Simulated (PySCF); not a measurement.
```yaml
atoms:
  - { symbol: Cl, position_ang: [-0.3934, 2.0654, -0.0003] }
  - { symbol: Al, position_ang: [-0.0138, 0.0866, -0.0052] }
  - { symbol: Br, position_ang: [2.0882, -0.7129, -0.0137] }
  - { symbol: Br, position_ang: [-1.6708, -1.4344, -0.0037] }
```

Geometry: GFN2-xTB.

Computed with B3LYP/def2-SVPD, SCF density, gas phase in PySCF 2.14.0.

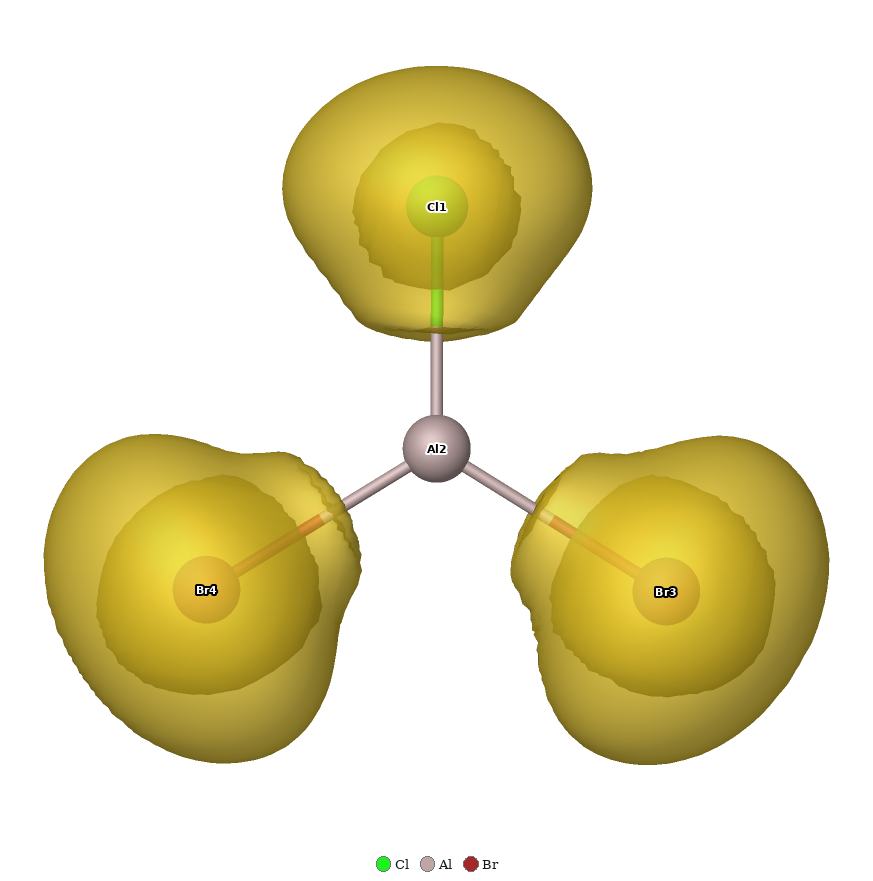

AlBr2Cl (SMILES [Cl][Al]([Br])[Br]). Isosurface of the ELF at 0.75 (yellow), seen at a tilt. Core shells and regions of very low density are left out.

Q: Describe the localisation domains.

A: The surface consists of two regions on Br in which the atom's valence shell and bonds are merged and one region on Cl in which the atom's valence shell and bonds are merged.

Values along some short contacts:
Al–Cl (2.01 Å): the ELF peaks at about 0.90 in the valence shell of Cl, 0.9 Å from its nucleus, and is about 0.80 at the midpoint. Al–Br (2.25 Å): the ELF peaks at about 0.85 in the valence shell of Br, 1.1 Å from its nucleus, and is about 0.85 at the midpoint.

The TDDFT B3LYP/def2-SVPD run behind this (4 atoms in its input) took 28 s (wall time) on one thread of Arm Neoverse V2, with a peak memory of 0.56 GiB. The host was shared with other jobs.
